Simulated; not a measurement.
**Molecular dynamics of C2F4O (part 1 of 3)**

C2F4O, SMILES O=C(F)C(F)(F)F, computed with RKS PBE/STO-3G.

It belongs to a series of runs on one base structure; here: dynamics from the start.

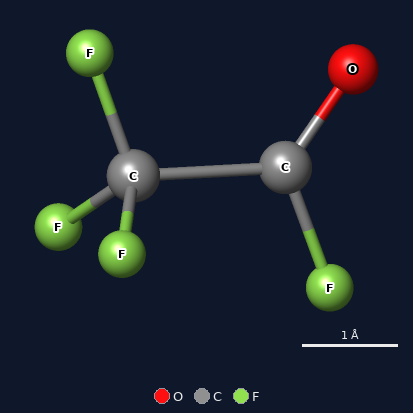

The input geometry (ball-and-stick view, seen at a tilt). Bond lengths as drawn: C–C 1.67 Å, C–F 1.39 to 1.41 Å and C–O 1.26 Å.

Input
```yaml
crystal:
  periodic: [false, false, false]
  atoms:
    - { symbol: O, position_ang: [1.134027, -1.490936, 0.774847] }
    - { symbol: C, position_ang: [0.091423, -0.860594, 0.471127] }
    - { symbol: F, position_ang: [-1.190247, -1.314441, 0.777686] }
    - { symbol: C, position_ang: [0.008082, 0.60335, -0.334088] }
    - { symbol: F, position_ang: [-0.757574, 0.467777, -1.510734] }
    - { symbol: F, position_ang: [-0.59347, 1.576275, 0.49126] }
    - { symbol: F, position_ang: [1.30776, 1.018568, -0.670098] }
basis:
  gaussian: { orbitals: STO-3G }
hamiltonian:
  xc: pbe
md:
  timestep: 1.0
  n_steps: 400
  ensemble: nve
  temperature: 1000.0
  initial_velocities: maxwell_boltzmann
  seed: 510653
scf:
  lower_state_search: "off"
```

Hardware: 1 thread of Arm Neoverse V2, 24 GiB of memory available, shared host.

Command:
```bash
dft run input.yaml --threads 1 --pin off --max-ram 2048MiB --backend cpu --events-out ev --progress --plain --runs-dir out
```

What the program printed
```
Engine: dft, aarch64-unknown-linux-gnu
Functional definition: PBE
  parameter kappa = 0.804
  parameter beta = 0.06672455060314922
  exchange = pbe_x(kappa = kappa, mu = beta*pi^2/3)
  correlation = pbe_c(beta = beta)
these checks for a lower state are left out or cut short: stability, starts, cluster_reference, orbital_swaps, neighbouring_geometries, increment
546 factors; integrals over basis functions are off by at most 8.8e-6 eV
mean field evaluation 1: about -14757.6927 eV, gradient 3.8e1 eV
mean field evaluation 2: about -14712.5276 eV, gradient 1.4e2 eV
mean field evaluation 4: about -14761.5595 eV, gradient 1.1e1 eV
mean field evaluation 8: about -14761.8108 eV, gradient 2.9e-1 eV
mean field evaluation 16: about -14761.8111 eV, gradient 6.5e-6 eV
mean field -14761.81113678 eV, -542.4865533616 hartree, gradient 7.1e-6 eV, S^2 0.000000; 0 other end points of the search recorded, 0 dependent functions left out
the calculation of the forces begins
reference -14761.81114508 eV, -542.4865536669 hartree; 28, 28 occupied and 7, 7 virtual orbitals, 546 factors
md step     0: t =     0.00 fs  T =  1000.0 K  F+E_penalty+E_count = -14761.81113678 eV  E_kin = 0.646300 eV  conserved = -14761.16483678 eV  (15 SCF iters)
these checks for a lower state are left out or cut short: stability, starts, cluster_reference, orbital_swaps, neighbouring_geometries, increment
546 factors; integrals over basis functions are off by at most 8.6e-6 eV
mean field -14761.79721840 eV, -542.4860418708 hartree, gradient 2.6e-6 eV, S^2 0.000000; 0 other end points of the search recorded, 0 dependent functions left out
the calculation of the forces begins
reference -14761.79722674 eV, -542.4860421771 hartree; 28, 28 occupied and 7, 7 virtual orbitals, 546 factors
md step     1: t =     1.00 fs  T =   978.8 K  F+E_penalty+E_count = -14761.79721840 eV  E_kin = 0.632591 eV  conserved = -14761.16462707 eV  (20 SCF iters)
[... from here on the SCF iterations and repeated set-up lines of each step are left out, up to the last step ...]
md step     2: t =     2.00 fs  T =   919.1 K  F+E_penalty+E_count = -14761.75818341 eV  E_kin = 0.594018 eV  conserved = -14761.16416542 eV  (20 SCF iters)
md step     3: t =     3.00 fs  T =   831.7 K  F+E_penalty+E_count = -14761.70110770 eV  E_kin = 0.537543 eV  conserved = -14761.16356514 eV  (20 SCF iters)
md step     4: t =     4.00 fs  T =   730.8 K  F+E_penalty+E_count = -14761.63529332 eV  E_kin = 0.472332 eV  conserved = -14761.16296174 eV  (20 SCF iters)
md step     5: t =     5.00 fs  T =   630.8 K  F+E_penalty+E_count = -14761.57014367 eV  E_kin = 0.407666 eV  conserved = -14761.16247744 eV  (20 SCF iters)
md step     6: t =     6.00 fs  T =   543.2 K  F+E_penalty+E_count = -14761.51324832 eV  E_kin = 0.351059 eV  conserved = -14761.16218920 eV  (20 SCF iters)
md step     7: t =     7.00 fs  T =   475.1 K  F+E_penalty+E_count = -14761.46915656 eV  E_kin = 0.307043 eV  conserved = -14761.16211348 eV  (20 SCF iters)
md step     8: t =     8.00 fs  T =   428.4 K  F+E_penalty+E_count = -14761.43909443 eV  E_kin = 0.276885 eV  conserved = -14761.16220950 eV  (20 SCF iters)
md step     9: t =     9.00 fs  T =   401.0 K  F+E_penalty+E_count = -14761.42157845 eV  E_kin = 0.259177 eV  conserved = -14761.16240105 eV  (20 SCF iters)
md step    10: t =    10.00 fs  T =   388.3 K  F+E_penalty+E_count = -14761.41358998 eV  E_kin = 0.250980 eV  conserved = -14761.16260999 eV  (20 SCF iters)
md step    11: t =    11.00 fs  T =   385.3 K  F+E_penalty+E_count = -14761.41180900 eV  E_kin = 0.249027 eV  conserved = -14761.16278193 eV  (20 SCF iters)
md step    12: t =    12.00 fs  T =   387.7 K  F+E_penalty+E_count = -14761.41346828 eV  E_kin = 0.250563 eV  conserved = -14761.16290505 eV  (20 SCF iters)
md step    13: t =    13.00 fs  T =   392.4 K  F+E_penalty+E_count = -14761.41659338 eV  E_kin = 0.253596 eV  conserved = -14761.16299761 eV  (20 SCF iters)
md step    14: t =    14.00 fs  T =   397.2 K  F+E_penalty+E_count = -14761.41976905 eV  E_kin = 0.256688 eV  conserved = -14761.16308110 eV  (20 SCF iters)
md step    15: t =    15.00 fs  T =   400.3 K  F+E_penalty+E_count = -14761.42184012 eV  E_kin = 0.258691 eV  conserved = -14761.16314960 eV  (20 SCF iters)
md step    16: t =    16.00 fs  T =   400.5 K  F+E_penalty+E_count = -14761.42199377 eV  E_kin = 0.258829 eV  conserved = -14761.16316499 eV  (20 SCF iters)
md step    17: t =    17.00 fs  T =   398.0 K  F+E_penalty+E_count = -14761.42033159 eV  E_kin = 0.257256 eV  conserved = -14761.16307548 eV  (20 SCF iters)
md step    18: t =    18.00 fs  T =   395.7 K  F+E_penalty+E_count = -14761.41858400 eV  E_kin = 0.255719 eV  conserved = -14761.16286471 eV  (20 SCF iters)
md step    19: t =    19.00 fs  T =   398.7 K  F+E_penalty+E_count = -14761.42028765 eV  E_kin = 0.257702 eV  conserved = -14761.16258576 eV  (20 SCF iters)
md step    20: t =    20.00 fs  T =   414.0 K  F+E_penalty+E_count = -14761.42993531 eV  E_kin = 0.267582 eV  conserved = -14761.16235307 eV  (20 SCF iters)
md step    21: t =    21.00 fs  T =   447.0 K  F+E_penalty+E_count = -14761.45121558 eV  E_kin = 0.288922 eV  conserved = -14761.16229338 eV  (20 SCF iters)
md step    22: t =    22.00 fs  T =   499.2 K  F+E_penalty+E_count = -14761.48510227 eV  E_kin = 0.322626 eV  conserved = -14761.16247656 eV  (20 SCF iters)
md step    23: t =    23.00 fs  T =   566.2 K  F+E_penalty+E_count = -14761.52878872 eV  E_kin = 0.365908 eV  conserved = -14761.16288034 eV  (20 SCF iters)
md step    24: t =    24.00 fs  T =   638.4 K  F+E_penalty+E_count = -14761.57601631 eV  E_kin = 0.412614 eV  conserved = -14761.16340210 eV  (20 SCF iters)
md step    25: t =    25.00 fs  T =   703.5 K  F+E_penalty+E_count = -14761.61861239 eV  E_kin = 0.454700 eV  conserved = -14761.16391202 eV  (20 SCF iters)
md step    26: t =    26.00 fs  T =   749.2 K  F+E_penalty+E_count = -14761.64850875 eV  E_kin = 0.484214 eV  conserved = -14761.16429519 eV  (19 SCF iters)
md step    27: t =    27.00 fs  T =   766.0 K  F+E_penalty+E_count = -14761.65956051 eV  E_kin = 0.495085 eV  conserved = -14761.16447539 eV  (19 SCF iters)
md step    28: t =    28.00 fs  T =   749.5 K  F+E_penalty+E_count = -14761.64881487 eV  E_kin = 0.484403 eV  conserved = -14761.16441235 eV  (19 SCF iters)
md step    29: t =    29.00 fs  T =   701.1 K  F+E_penalty+E_count = -14761.61719919 eV  E_kin = 0.453100 eV  conserved = -14761.16409948 eV  (19 SCF iters)
md step    30: t =    30.00 fs  T =   628.3 K  F+E_penalty+E_count = -14761.56962184 eV  E_kin = 0.406047 eV  conserved = -14761.16357441 eV  (20 SCF iters)
md step    31: t =    31.00 fs  T =   543.7 K  F+E_penalty+E_count = -14761.51433408 eV  E_kin = 0.351400 eV  conserved = -14761.16293413 eV  (20 SCF iters)
md step    32: t =    32.00 fs  T =   462.7 K  F+E_penalty+E_count = -14761.46136239 eV  E_kin = 0.299029 eV  conserved = -14761.16233304 eV  (20 SCF iters)
md step    33: t =    33.00 fs  T =   399.5 K  F+E_penalty+E_count = -14761.42010297 eV  E_kin = 0.258168 eV  conserved = -14761.16193513 eV  (20 SCF iters)
md step    34: t =    34.00 fs  T =   363.5 K  F+E_penalty+E_count = -14761.39676569 eV  E_kin = 0.234916 eV  conserved = -14761.16184935 eV  (20 SCF iters)
md step    35: t =    35.00 fs  T =   356.9 K  F+E_penalty+E_count = -14761.39271075 eV  E_kin = 0.230638 eV  conserved = -14761.16207279 eV  (20 SCF iters)
md step    36: t =    36.00 fs  T =   374.4 K  F+E_penalty+E_count = -14761.40448820 eV  E_kin = 0.241992 eV  conserved = -14761.16249572 eV  (20 SCF iters)
md step    37: t =    37.00 fs  T =   406.2 K  F+E_penalty+E_count = -14761.42549826 eV  E_kin = 0.262533 eV  conserved = -14761.16296540 eV  (20 SCF iters)
md step    38: t =    38.00 fs  T =   441.0 K  F+E_penalty+E_count = -14761.44835413 eV  E_kin = 0.285001 eV  conserved = -14761.16335264 eV  (20 SCF iters)
md step    39: t =    39.00 fs  T =   469.3 K  F+E_penalty+E_count = -14761.46690576 eV  E_kin = 0.303316 eV  conserved = -14761.16358968 eV  (20 SCF iters)
md step    40: t =    40.00 fs  T =   485.4 K  F+E_penalty+E_count = -14761.47736275 eV  E_kin = 0.313702 eV  conserved = -14761.16366098 eV  (20 SCF iters)
md step    41: t =    41.00 fs  T =   487.4 K  F+E_penalty+E_count = -14761.47858102 eV  E_kin = 0.315000 eV  conserved = -14761.16358124 eV  (21 SCF iters)
md step    42: t =    42.00 fs  T =   477.2 K  F+E_penalty+E_count = -14761.47182556 eV  E_kin = 0.308443 eV  conserved = -14761.16338263 eV  (21 SCF iters)
md step    43: t =    43.00 fs  T =   459.7 K  F+E_penalty+E_count = -14761.46022520 eV  E_kin = 0.297110 eV  conserved = -14761.16311485 eV  (21 SCF iters)
md step    44: t =    44.00 fs  T =   441.1 K  F+E_penalty+E_count = -14761.44795630 eV  E_kin = 0.285112 eV  conserved = -14761.16284392 eV  (21 SCF iters)
md step    45: t =    45.00 fs  T =   427.9 K  F+E_penalty+E_count = -14761.43917985 eV  E_kin = 0.276536 eV  conserved = -14761.16264360 eV  (21 SCF iters)
md step    46: t =    46.00 fs  T =   424.5 K  F+E_penalty+E_count = -14761.43691003 eV  E_kin = 0.274340 eV  conserved = -14761.16257007 eV  (21 SCF iters)
md step    47: t =    47.00 fs  T =   432.6 K  F+E_penalty+E_count = -14761.44219194 eV  E_kin = 0.279558 eV  conserved = -14761.16263386 eV  (21 SCF iters)
md step    48: t =    48.00 fs  T =   450.5 K  F+E_penalty+E_count = -14761.45395332 eV  E_kin = 0.291156 eV  conserved = -14761.16279687 eV  (21 SCF iters)
md step    49: t =    49.00 fs  T =   474.3 K  F+E_penalty+E_count = -14761.46956836 eV  E_kin = 0.306571 eV  conserved = -14761.16299704 eV  (21 SCF iters)
md step    50: t =    50.00 fs  T =   499.1 K  F+E_penalty+E_count = -14761.48577276 eV  E_kin = 0.322586 eV  conserved = -14761.16318649 eV  (20 SCF iters)
md step    51: t =    51.00 fs  T =   520.0 K  F+E_penalty+E_count = -14761.49940397 eV  E_kin = 0.336057 eV  conserved = -14761.16334655 eV  (20 SCF iters)
md step    52: t =    52.00 fs  T =   532.6 K  F+E_penalty+E_count = -14761.50771032 eV  E_kin = 0.344230 eV  conserved = -14761.16348010 eV  (20 SCF iters)
md step    53: t =    53.00 fs  T =   533.5 K  F+E_penalty+E_count = -14761.50837560 eV  E_kin = 0.344793 eV  conserved = -14761.16358222 eV  (20 SCF iters)
md step    54: t =    54.00 fs  T =   519.9 K  F+E_penalty+E_count = -14761.49965263 eV  E_kin = 0.336028 eV  conserved = -14761.16362461 eV  (20 SCF iters)
md step    55: t =    55.00 fs  T =   490.9 K  F+E_penalty+E_count = -14761.48082583 eV  E_kin = 0.317261 eV  conserved = -14761.16356475 eV  (20 SCF iters)
md step    56: t =    56.00 fs  T =   447.9 K  F+E_penalty+E_count = -14761.45285972 eV  E_kin = 0.289487 eV  conserved = -14761.16337270 eV  (20 SCF iters)
md step    57: t =    57.00 fs  T =   395.8 K  F+E_penalty+E_count = -14761.41883865 eV  E_kin = 0.255785 eV  conserved = -14761.16305393 eV  (20 SCF iters)
md step    58: t =    58.00 fs  T =   342.2 K  F+E_penalty+E_count = -14761.38384257 eV  E_kin = 0.221183 eV  conserved = -14761.16265952 eV  (20 SCF iters)
md step    59: t =    59.00 fs  T =   296.8 K  F+E_penalty+E_count = -14761.35412535 eV  E_kin = 0.191850 eV  conserved = -14761.16227518 eV  (20 SCF iters)
md step    60: t =    60.00 fs  T =   268.8 K  F+E_penalty+E_count = -14761.33574660 eV  E_kin = 0.173747 eV  conserved = -14761.16199998 eV  (20 SCF iters)
md step    61: t =    61.00 fs  T =   264.7 K  F+E_penalty+E_count = -14761.33301063 eV  E_kin = 0.171093 eV  conserved = -14761.16191766 eV  (20 SCF iters)
md step    62: t =    62.00 fs  T =   286.4 K  F+E_penalty+E_count = -14761.34717711 eV  E_kin = 0.185111 eV  conserved = -14761.16206596 eV  (20 SCF iters)
md step    63: t =    63.00 fs  T =   330.3 K  F+E_penalty+E_count = -14761.37588644 eV  E_kin = 0.213464 eV  conserved = -14761.16242206 eV  (20 SCF iters)
md step    64: t =    64.00 fs  T =   387.8 K  F+E_penalty+E_count = -14761.41353866 eV  E_kin = 0.250636 eV  conserved = -14761.16290308 eV  (20 SCF iters)
md step    65: t =    65.00 fs  T =   447.5 K  F+E_penalty+E_count = -14761.45259430 eV  E_kin = 0.289204 eV  conserved = -14761.16339004 eV  (20 SCF iters)
md step    66: t =    66.00 fs  T =   497.8 K  F+E_penalty+E_count = -14761.48546513 eV  E_kin = 0.321708 eV  conserved = -14761.16375746 eV  (20 SCF iters)
md step    67: t =    67.00 fs  T =   530.1 K  F+E_penalty+E_count = -14761.50649174 eV  E_kin = 0.342583 eV  conserved = -14761.16390906 eV  (20 SCF iters)
md step    68: t =    68.00 fs  T =   540.9 K  F+E_penalty+E_count = -14761.51342733 eV  E_kin = 0.349613 eV  conserved = -14761.16381395 eV  (20 SCF iters)
md step    69: t =    69.00 fs  T =   532.9 K  F+E_penalty+E_count = -14761.50790516 eV  E_kin = 0.344387 eV  conserved = -14761.16351814 eV  (19 SCF iters)
md step    70: t =    70.00 fs  T =   513.0 K  F+E_penalty+E_count = -14761.49468601 eV  E_kin = 0.331553 eV  conserved = -14761.16313296 eV  (20 SCF iters)
md step    71: t =    71.00 fs  T =   490.7 K  F+E_penalty+E_count = -14761.47993966 eV  E_kin = 0.317157 eV  conserved = -14761.16278266 eV  (20 SCF iters)
md step    72: t =    72.00 fs  T =   474.6 K  F+E_penalty+E_count = -14761.46929494 eV  E_kin = 0.306736 eV  conserved = -14761.16255928 eV  (20 SCF iters)
md step    73: t =    73.00 fs  T =   470.2 K  F+E_penalty+E_count = -14761.46640675 eV  E_kin = 0.303913 eV  conserved = -14761.16249375 eV  (20 SCF iters)
md step    74: t =    74.00 fs  T =   479.5 K  F+E_penalty+E_count = -14761.47243930 eV  E_kin = 0.309871 eV  conserved = -14761.16256795 eV  (20 SCF iters)
md step    75: t =    75.00 fs  T =   500.7 K  F+E_penalty+E_count = -14761.48633551 eV  E_kin = 0.323598 eV  conserved = -14761.16273733 eV  (20 SCF iters)
md step    76: t =    76.00 fs  T =   530.0 K  F+E_penalty+E_count = -14761.50551885 eV  E_kin = 0.342569 eV  conserved = -14761.16294983 eV  (20 SCF iters)
md step    77: t =    77.00 fs  T =   562.5 K  F+E_penalty+E_count = -14761.52671577 eV  E_kin = 0.363558 eV  conserved = -14761.16315823 eV  (20 SCF iters)
md step    78: t =    78.00 fs  T =   593.2 K  F+E_penalty+E_count = -14761.54669250 eV  E_kin = 0.383363 eV  conserved = -14761.16332991 eV  (20 SCF iters)
md step    79: t =    79.00 fs  T =   617.8 K  F+E_penalty+E_count = -14761.56275501 eV  E_kin = 0.399302 eV  conserved = -14761.16345309 eV  (19 SCF iters)
md step    80: t =    80.00 fs  T =   633.5 K  F+E_penalty+E_count = -14761.57293317 eV  E_kin = 0.409399 eV  conserved = -14761.16353421 eV  (19 SCF iters)
md step    81: t =    81.00 fs  T =   638.0 K  F+E_penalty+E_count = -14761.57591480 eV  E_kin = 0.412332 eV  conserved = -14761.16358272 eV  (20 SCF iters)
md step    82: t =    82.00 fs  T =   630.3 K  F+E_penalty+E_count = -14761.57094945 eV  E_kin = 0.407357 eV  conserved = -14761.16359196 eV  (20 SCF iters)
md step    83: t =    83.00 fs  T =   610.3 K  F+E_penalty+E_count = -14761.55797768 eV  E_kin = 0.394444 eV  conserved = -14761.16353365 eV  (20 SCF iters)
md step    84: t =    84.00 fs  T =   579.8 K  F+E_penalty+E_count = -14761.53808040 eV  E_kin = 0.374713 eV  conserved = -14761.16336786 eV  (20 SCF iters)
md step    85: t =    85.00 fs  T =   543.1 K  F+E_penalty+E_count = -14761.51407234 eV  E_kin = 0.350999 eV  conserved = -14761.16307355 eV  (20 SCF iters)
md step    86: t =    86.00 fs  T =   507.6 K  F+E_penalty+E_count = -14761.49076473 eV  E_kin = 0.328081 eV  conserved = -14761.16268338 eV  (20 SCF iters)
md step    87: t =    87.00 fs  T =   482.8 K  F+E_penalty+E_count = -14761.47435017 eV  E_kin = 0.312039 eV  conserved = -14761.16231106 eV  (20 SCF iters)
md step    88: t =    88.00 fs  T =   477.4 K  F+E_penalty+E_count = -14761.47063668 eV  E_kin = 0.308523 eV  conserved = -14761.16211331 eV  (20 SCF iters)
md step    89: t =    89.00 fs  T =   495.8 K  F+E_penalty+E_count = -14761.48263901 eV  E_kin = 0.320423 eV  conserved = -14761.16221627 eV  (20 SCF iters)
md step    90: t =    90.00 fs  T =   535.5 K  F+E_penalty+E_count = -14761.50869082 eV  E_kin = 0.346062 eV  conserved = -14761.16262921 eV  (20 SCF iters)
md step    91: t =    91.00 fs  T =   586.6 K  F+E_penalty+E_count = -14761.54231812 eV  E_kin = 0.379094 eV  conserved = -14761.16322407 eV  (20 SCF iters)
md step    92: t =    92.00 fs  T =   635.0 K  F+E_penalty+E_count = -14761.57420561 eV  E_kin = 0.410413 eV  conserved = -14761.16379278 eV  (20 SCF iters)
md step    93: t =    93.00 fs  T =   667.3 K  F+E_penalty+E_count = -14761.59538893 eV  E_kin = 0.431245 eV  conserved = -14761.16414351 eV  (20 SCF iters)
md step    94: t =    94.00 fs  T =   674.6 K  F+E_penalty+E_count = -14761.60020553 eV  E_kin = 0.436022 eV  conserved = -14761.16418373 eV  (20 SCF iters)
md step    95: t =    95.00 fs  T =   655.9 K  F+E_penalty+E_count = -14761.58783087 eV  E_kin = 0.423906 eV  conserved = -14761.16392476 eV  (20 SCF iters)
md step    96: t =    96.00 fs  T =   616.8 K  F+E_penalty+E_count = -14761.56212622 eV  E_kin = 0.398660 eV  conserved = -14761.16346654 eV  (20 SCF iters)
md step    97: t =    97.00 fs  T =   568.1 K  F+E_penalty+E_count = -14761.53010973 eV  E_kin = 0.367157 eV  conserved = -14761.16295317 eV  (20 SCF iters)
md step    98: t =    98.00 fs  T =   521.7 K  F+E_penalty+E_count = -14761.49970846 eV  E_kin = 0.337179 eV  conserved = -14761.16252954 eV  (20 SCF iters)
md step    99: t =    99.00 fs  T =   487.7 K  F+E_penalty+E_count = -14761.47747817 eV  E_kin = 0.315175 eV  conserved = -14761.16230350 eV  (20 SCF iters)
md step   100: t =   100.00 fs  T =   471.3 K  F+E_penalty+E_count = -14761.46692391 eV  E_kin = 0.304613 eV  conserved = -14761.16231135 eV  (20 SCF iters)
md step   101: t =   101.00 fs  T =   472.6 K  F+E_penalty+E_count = -14761.46792691 eV  E_kin = 0.305419 eV  conserved = -14761.16250756 eV  (21 SCF iters)
md step   102: t =   102.00 fs  T =   486.9 K  F+E_penalty+E_count = -14761.47743579 eV  E_kin = 0.314651 eV  conserved = -14761.16278443 eV  (21 SCF iters)
md step   103: t =   103.00 fs  T =   507.6 K  F+E_penalty+E_count = -14761.49111096 eV  E_kin = 0.328092 eV  conserved = -14761.16301893 eV  (20 SCF iters)
md step   104: t =   104.00 fs  T =   529.3 K  F+E_penalty+E_count = -14761.50520221 eV  E_kin = 0.342075 eV  conserved = -14761.16312724 eV  (20 SCF iters)
md step   105: t =   105.00 fs  T =   548.9 K  F+E_penalty+E_count = -14761.51783977 eV  E_kin = 0.354741 eV  conserved = -14761.16309897 eV  (20 SCF iters)
md step   106: t =   106.00 fs  T =   566.6 K  F+E_penalty+E_count = -14761.52921619 eV  E_kin = 0.366222 eV  conserved = -14761.16299399 eV  (20 SCF iters)
md step   107: t =   107.00 fs  T =   584.6 K  F+E_penalty+E_count = -14761.54070148 eV  E_kin = 0.377796 eV  conserved = -14761.16290517 eV  (20 SCF iters)
md step   108: t =   108.00 fs  T =   604.3 K  F+E_penalty+E_count = -14761.55347043 eV  E_kin = 0.390567 eV  conserved = -14761.16290355 eV  (20 SCF iters)
md step   109: t =   109.00 fs  T =   625.8 K  F+E_penalty+E_count = -14761.56744452 eV  E_kin = 0.404440 eV  conserved = -14761.16300427 eV  (20 SCF iters)
md step   110: t =   110.00 fs  T =   646.6 K  F+E_penalty+E_count = -14761.58107606 eV  E_kin = 0.417912 eV  conserved = -14761.16316441 eV  (20 SCF iters)
md step   111: t =   111.00 fs  T =   663.3 K  F+E_penalty+E_count = -14761.59198481 eV  E_kin = 0.428668 eV  conserved = -14761.16331655 eV  (20 SCF iters)
md step   112: t =   112.00 fs  T =   672.4 K  F+E_penalty+E_count = -14761.59800123 eV  E_kin = 0.434604 eV  conserved = -14761.16339771 eV  (20 SCF iters)
```

Cost: the PBE/STO-3G dynamics run behind this (7 atoms in its input) took 7.5 min of wall time on one thread of Arm Neoverse V2. The machine was shared, and the program was a development build.
